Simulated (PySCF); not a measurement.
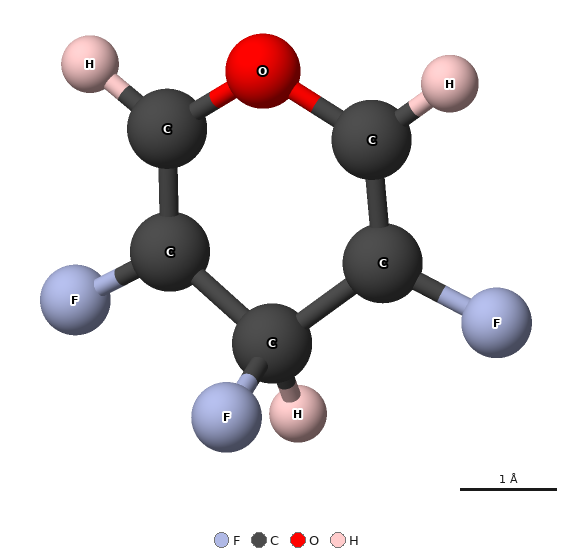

Fig. 1: The structure (ball-and-stick view, seen at a tilt). Bond lengths as drawn: C–C 1.33 to 1.50 Å, C–F 1.35 to 1.40 Å, C–H 1.08 to 1.10 Å and C–O 1.35 Å.

**NMR shielding calculation of C5H3F3O**

C5H3F3O, SMILES FC1=COC=C(F)C1F, computed with GIAO PBE0/pcSseg-1 NMR shielding, non-relativistic, gas phase (PySCF 2.14.0).

The geometry comes from this level: GFN2-xTB. Figures and captions count atoms from 1; the log counts them from 0 in places.

Input:
```
{"job": {"kind": "nmr", "xc": "PBE0", "basis": "pcSseg-1"}, "charge": 0, "multiplicity": 1}
F     -2.456121     0.699549     0.044159
C     -1.216481     0.185905    -0.058290
C     -1.050000    -1.118174    -0.280649
O      0.158473    -1.721303    -0.297635
C      1.217634    -0.970402     0.074762
C      1.142455     0.339813     0.310042
F      2.217372     1.004517     0.772166
C     -0.081383     1.155297     0.037169
F      0.066706     1.823413    -1.188955
H     -1.869385    -1.806131    -0.418206
H      2.120119    -1.546089     0.207950
H     -0.248191     1.952918     0.771460
```

The first line tells a small driver script what to run in PySCF; the rest is the geometry in Å.

Run on 1 CPU thread, shared host.

Launch command:
```bash
OMP_NUM_THREADS=1 python <driver script> task.json out
```

Output:
```
coarse grid: 11640 points
cycle   1  E = -566.1928314941  dE =  1.701e+00  |g| = 8.074e-01  |ddm| = 3.307e+00
cycle   2  E = -566.0353678738  dE =  1.575e-01  |g| = 1.289e+00  |ddm| = 1.533e+00
cycle   3  E = -566.2961232638  dE = -2.608e-01  |g| = 9.437e-02  |ddm| = 1.036e+00
cycle   4  E = -566.2968265404  dE = -7.033e-04  |g| = 7.651e-02  |ddm| = 1.376e-01
cycle   5  E = -566.2981734484  dE = -1.347e-03  |g| = 1.176e-02  |ddm| = 7.183e-02
cycle   6  E = -566.2981987258  dE = -2.528e-05  |g| = 3.992e-03  |ddm| = 1.321e-02
cycle   7  E = -566.2982015853  dE = -2.860e-06  |g| = 9.155e-04  |ddm| = 3.092e-03
final grid: 118176 points
cycle   8  E = -566.3812460464  dE = -3.814e-05  |g| = 1.071e-02  |ddm| = 2.812e-02
cycle   9  E = -566.3812105844  dE =  3.546e-05  |g| = 1.790e-02  |ddm| = 1.938e-02
cycle  10  E = -566.3812663758  dE = -5.579e-05  |g| = 1.600e-03  |ddm| = 1.256e-02
cycle  11  E = -566.3812669588  dE = -5.830e-07  |g| = 5.825e-04  |ddm| = 1.779e-03
cycle  12  E = -566.3812670308  dE = -7.202e-08  |g| = 1.441e-04  |ddm| = 5.865e-04
cycle  13  E = -566.3812670341  dE = -3.308e-09  |g| = 3.235e-05  |ddm| = 1.137e-04
cycle  14  E = -566.3812670343  dE = -1.573e-10  |g| = 1.274e-05  |ddm| = 2.897e-05
```

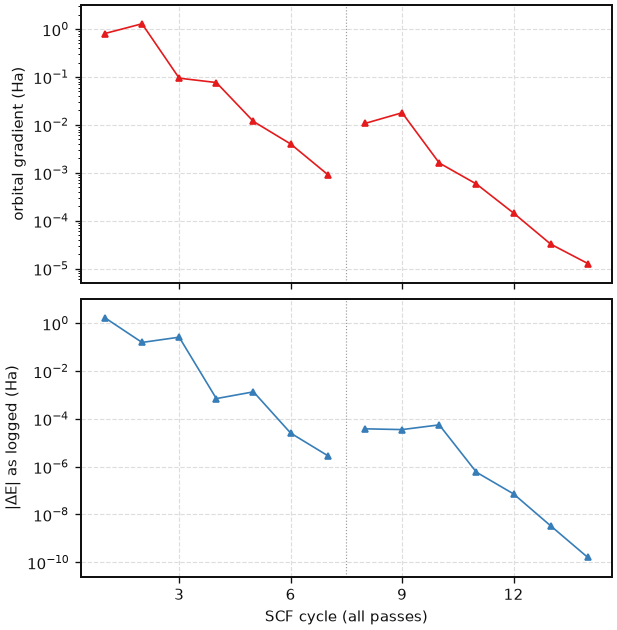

Fig. 2: Convergence of the self-consistent field: orbital gradient and size of the energy change against the SCF cycle. The dotted line marks the change from a coarse to the final integration grid. The first 7 cycles use a coarse grid, the final grid takes over at cycle 8, and the field converges after 14 cycles in all.

```
converged SCF energy = -566.3812670343

GIAO shielding tensors (ppm)
atom      isotropic    diamagn.    paramagn.     s11        s22        s33       span
  0 F      336.017     472.966    -136.949    278.131    338.620    391.299    113.168
  1 C       29.008     255.065    -226.057    -46.825     50.777     83.071    129.897
  2 C       47.085     252.101    -205.016    -33.815     58.086    116.984    150.799
  3 O      179.230     394.396    -215.166     98.581    111.004    328.103    229.522
  4 C       47.099     252.101    -205.002    -33.803     58.122    116.979    150.782
  5 C       29.013     255.066    -226.053    -46.832     50.792     83.080    129.912
  6 F      336.041     472.965    -136.924    278.081    338.676    391.368    113.287
  7 C      102.293     241.024    -138.731     73.153     86.406    147.319     74.166
  8 F      313.650     473.096    -159.446    249.269    288.144    403.536    154.267
  9 H       24.194      28.596      -4.402     21.175     24.729     26.678      5.504
 10 H       24.195      28.596      -4.401     21.175     24.730     26.680      5.505
 11 H       25.344      27.824      -2.479     23.685     24.593     27.755      4.071
```

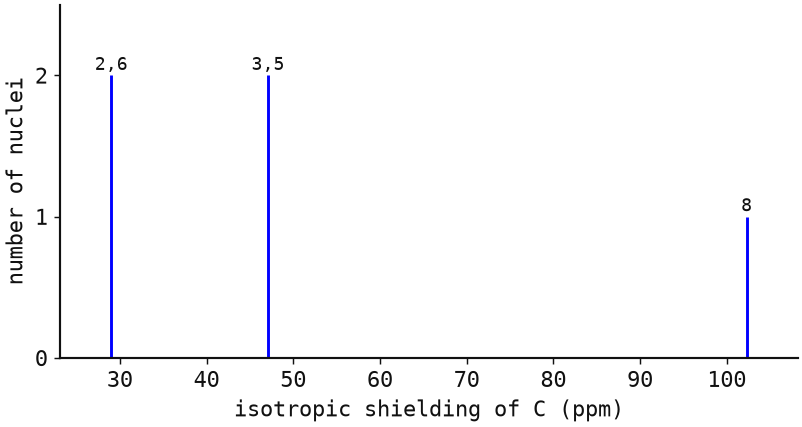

Fig. 3: Isotropic shieldings of the carbon nuclei in this fixed geometry, labelled by atom number; shielding grows to the right, so chemical shift grows to the left. The least shielded is C2 (29.0 ppm), the most shielded C8 (102.3 ppm).

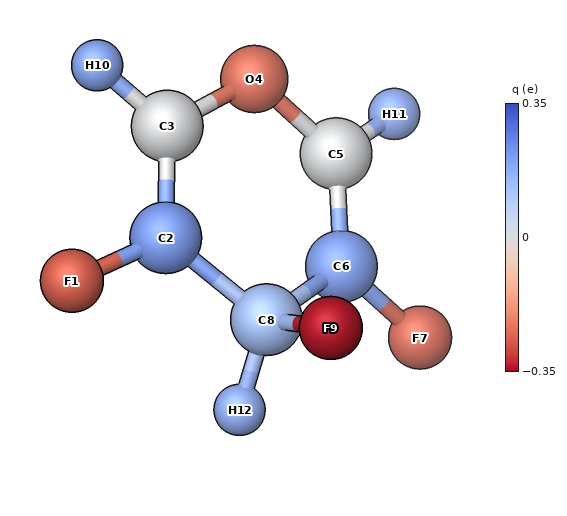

Fig. 4: IAO charges, as the colour of each atom (ball-and-stick view, seen at a tilt; atoms are numbered from 1 in the order of the input). By element: F −0.34 to −0.26, C 0.00 to +0.21, O −0.25 and H +0.17 to +0.19 e.

Results in brief:

- outcome: converged
- total energy: −566.381267 hartree
- HOMO: −7.37 eV
- LUMO: −0.24 eV
- dipole moment: 2.35 D
- isotropic shielding, F: 313.6 to 336.0 ppm
- isotropic shielding, C: 29.0 to 102.3 ppm
- isotropic shielding, O: 179.2 ppm
- isotropic shielding, H: 24.2 to 25.3 ppm
- wall time: 22 s
- peak memory: 0.74 GiB

Hardware used: one thread of Intel Xeon Platinum 8488C. The machine was shared with other jobs.
